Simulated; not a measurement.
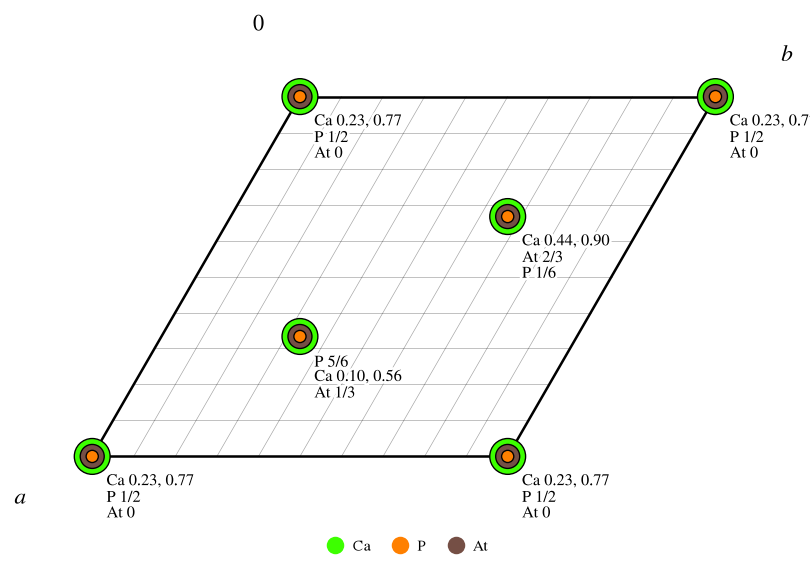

Plan of a unit cell projected along c (a down the page, b across); the numbers are heights as fractions of c, and atoms on the cell's edges are repeated. The grid marks tenths of a and b. Source: the geometry relaxed at fixed volume with DFT LDA, scalar-relativistic, plane waves, PAW; the starting structure was generated, so it need not be a known form of this composition. All values are computed from the atomic coordinates in the standard setting (tolerance 0.002 Å).

a = 4.249 Å, b = 4.249 Å, c = 22.271 Å, α = 90.00°, β = 90.00°, γ = 120.00°.

What does the cell contain?

6 Ca, 3 P, 3 At: Ca2PAt, Z = 3.

Give the fractional coordinates of all atoms, to two places.

```csv
atom,x,y,z
Ca,0.33,0.67,0.90
Ca,0.00,0.00,0.77
P,0.67,0.33,0.83
At,0.00,0.00,0.00
Ca,0.00,0.00,0.23
Ca,0.67,0.33,0.10
P,0.33,0.67,0.17
At,0.67,0.33,0.33
Ca,0.67,0.33,0.56
Ca,0.33,0.67,0.44
P,0.00,0.00,0.50
At,0.33,0.67,0.67
```

Timing: the LDA fixed-volume relaxation behind this (4 atoms in its input) took 28 s (wall time) on 4 threads (processor not recorded). The program was a development build.
